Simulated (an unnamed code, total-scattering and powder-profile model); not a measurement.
# The PDF of LiZnF3

Space group Pm-3m (no. 221), a = 3.9640 Å.

| site | atom | x | y | z |
| --- | --- | --- | --- | --- |
| 1a | Zn | 0 | 0 | 0 |
| 3d | F | 1/2 | 0 | 0 |
| 1b | Li | 1/2 | 1/2 | 1/2 |

A made-up structure: cell and coordinates come from a r2SCAN relaxation of a made-up starting structure.

G(r) = 4πr[ρ(r) − ρ₀] is calculated in real space: each pair gives a Gaussian of variance (Ui + Uj)(1 − δ₂/r² + Qbroad²r²) and weight bi bj/⟨b⟩², damped by exp(−(Qdamp r)²/2) and cut at Qmax. Settings: neutron weights, Uiso Zn 0.0064, F 0.0095, Li 0.01 Å², Qmax 35 Å⁻¹, Qdamp 0.01 Å⁻¹, Qbroad 0.02 Å⁻¹, δ₂ 2 Å², r up to 15.0 Å.

Q: Where are the maxima of G(r), and which pairs make the first ones?

| maximum (Å) | G (Å⁻²) | heaviest pairs near it |
| --- | --- | --- |
| 1.98 | 8.2 | Zn–F 1.982 Å, 6 per Zn on average |
| 2.80 | 4.3 | F–F 2.803 Å, 8 per F on average; F–Li 2.803 Å, 4 per F on average (negative weight) |
| 3.96 | 3.5 | F–F 3.964 Å, 6 per F on average; Zn–Zn 3.964 Å, 6 per Zn on average |

Weights bi bj/⟨b⟩² an atom pair: Zn–Zn 1.87, Zn–F 1.87, Zn–Li -0.63, F–F 1.86, F–Li -0.62, Li–Li 0.21.

Pairs of Li with the other elements have negative weight and lower G where they fall.

Maxima of clear prominence from the shortest distance on, r in Å (G in Å⁻²): 1.98 (8.2), 2.80 (4.3), 3.96 (3.5), 4.43 (9.0), 4.85 (2.5), 5.62 (4.9), 5.94 (6.8), 7.36 (3.0), 8.18 (7.7), 9.00 (8.5), 9.79 (4.9), 10.70 (7.9), 11.39 (3.0), 11.98 (2.6), 12.67 (12.0), 13.27 (6.4), 13.91 (1.7), 14.45 (7.2), 14.86 (6.1).

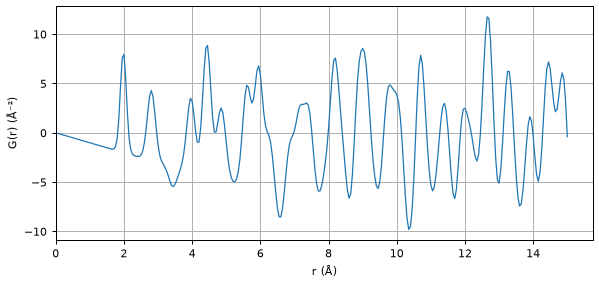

The run (unnamed code, cell relaxation, r2SCAN, LiZnF3, 5 atoms, k-mesh 7×7×7, cutoff 500 eV) took 11 s on 4 threads of AMD EPYC 7R13 (Zen 3), shared host.

[A formula made up here can match a known compound.]
